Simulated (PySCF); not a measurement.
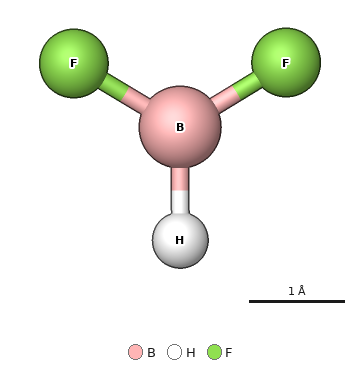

Figure 1. The structure (ball-and-stick view, seen on its broad side).

## Run report: BHF2, frequency calculation

System: BHF2.
Method: RKS PBE0-D4/def2-TZVP, density fitting (PySCF 2.14.0).

The geometry comes from this level: PBE0-D4/def2-TZVP.

**Input**
```python
import json, numpy as np
from pyscf import gto, scf, dft, mp, cc
EV, BOHR = 27.211386245988, 0.529177210903
mol = gto.M(atom="""
B -0.722374 -0.620662 -0.321164
H -0.184176 -1.275907 -1.157860
F -0.727466 -1.001289 0.935835
F -1.327518 0.503424 -0.629000
""", basis="def2-tzvp", charge=0, spin=0, max_memory=8670, verbose=0)
def mean_field(mol, dm=None):
    mf = dft.RKS(mol, xc="pbe0").density_fit()
    mf.conv_tol = 1e-9; mf.grids.level = 4
    mf.kernel(dm0=dm)
    if not mf.converged: mf = mf.newton().run(mf.mo_coeff, mf.mo_occ)
    assert mf.converged
    return mf
def d4(mol):
    from pyscf.dispersion.dftd4 import DFTD4Dispersion
    real = gto.M(atom=[(mol.atom_pure_symbol(i), mol.atom_coord(i)) for i in range(4)], unit='B', charge=mol.charge, spin=None, basis='def2-svp', verbose=0)
    r = DFTD4Dispersion(real, xc="pbe0", atm=True).get_dispersion(grad=True); return r["energy"], r["gradient"]
def energy_and_gradient(mol, dm=None):
    mf = mean_field(mol, dm); e, g = d4(mol)
    return mf, (mf.e_tot + e) * EV, (mf.nuc_grad_method().kernel()[:4] + g) * EV / BOHR
out = {}
from pyscf.hessian import thermo
mf = mean_field(mol); n = mol.natm; h = mf.Hessian().kernel(); x0 = mol.atom_coords()
for i in range(n):
    for a in range(3):
        g = []
        for s in (1, -1):
            x = x0.copy(); x[i, a] += s * 0.005; g.append(d4(mol.set_geom_(x, unit='B', inplace=False))[1])
        h[i, :, a, :] += (g[0] - g[1]) / 0.01
for i in range(n): h[i, i] -= h[i].sum(0)  # translational sum rule: the analytic Hessian lacks the grid's response
w = thermo.harmonic_analysis(mol, h, imaginary_freq=False)['freq_wavenumber']; r = w[w > 0] * 1.239842e-4; T = [298.15, 498.15, 698.15, 898.15]
print("Vibrations: " + " ".join(f"{a:.2f}" for a in w) + f" cm⁻¹, zero-point energy {r.sum() / 2:.6f} eV")
A = [r.sum() / 2 + 8.617333e-5 * t * np.log(1 - np.exp(-r / 8.617333e-5 / t)).sum() for t in T]
out.update(energy=(mf.e_tot + d4(mol)[0]) * EV, converged=True, hessian=(h.transpose(0, 2, 1, 3).reshape(3 * n, -1) * EV / BOHR**2).round(5).tolist(), temperatures=T, free_energy=A)
out['s2'] = mf.spin_square()[0]; out['nelec'] = mol.nelec
print(f"Total energy {out['energy']:.6f} eV, <S^2> {out['s2']:.4f}")
json.dump(out, open("out.json", "w"), default=float)
```

Hardware: 4 threads of Arm Neoverse V1, 23 GiB of memory available, shared host.

Launch command:
```bash
OMP_NUM_THREADS=4 python run.py
```

**Log**
```
Vibrations: 539.38 925.37 1089.07 1186.98 1444.31 2689.97 cm⁻¹, zero-point energy 0.488193 eV
Total energy -6125.868474 eV, <S^2> 0.0000
```

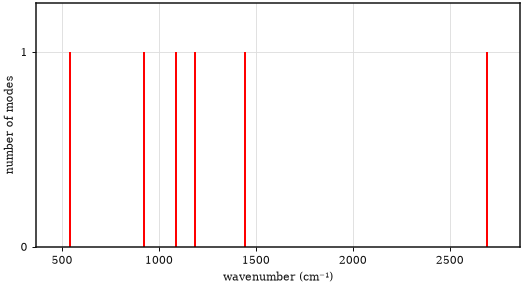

Figure 2. Harmonic vibrational wavenumbers from the force constants; neighbouring modes closer than 10 cm⁻¹ are counted in one stick. 6 modes from 539 to 2690 cm⁻¹, none imaginary.

**Results in brief**

- outcome: converged
- total energy: −6125.8685 eV
- wall time: 27 s (CPU time 94 s)
- peak memory: 1.3 GiB
